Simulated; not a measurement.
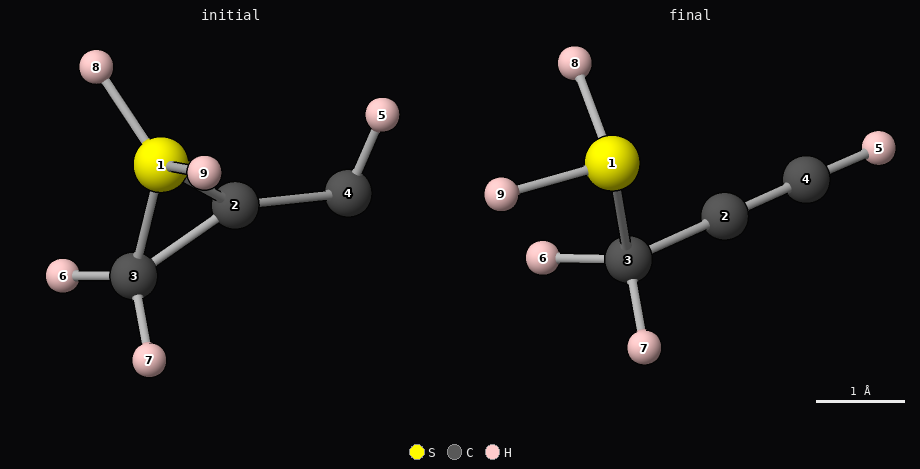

The structure of C$_{3}$H$_{5}$S (charge +1) before (left) and after (right) a relaxation, at one scale.

The picture is a ball-and-stick view, seen from a free direction.



The calculation used an electronic-structure code, RKS PBE-D4/def2-SVP. Settings: force threshold 0.03 eV/Å; at most 250 steps.

Q: What changed between the two?

A: The atom that moves furthest after the best rigid fit is H9 (1.88 Å). By element the largest moves are H 1.88 Å, S 0.86 Å, C 0.55 Å. Some distances before and after: S1–C2 1.445 → 2.736 Å, S1–C3 1.518 → 1.917 Å, C2–C4 1.611 → 1.222 Å, C4–H5 1.060 → 1.086 Å. Bonds break: S1–C2 (1.44 → 2.74 Å). Bond angles that change, for instance: C2–C4–H5 98.3° → 179.2°, S1–C3–C2 58.3° → 108.5°, C3–C2–C4 144.7° → 179.7°. Over 20 accepted moves (23 points after the start) the energy falls by 9.166 eV. The largest force component goes from 17 to 0.028 eV/Å. The line search rejected the trial steps at points 7, 11, 20 of the run, counted from 0. The run took 15 s on 2 threads of Intel Xeon 6975P-C, on a shared host.
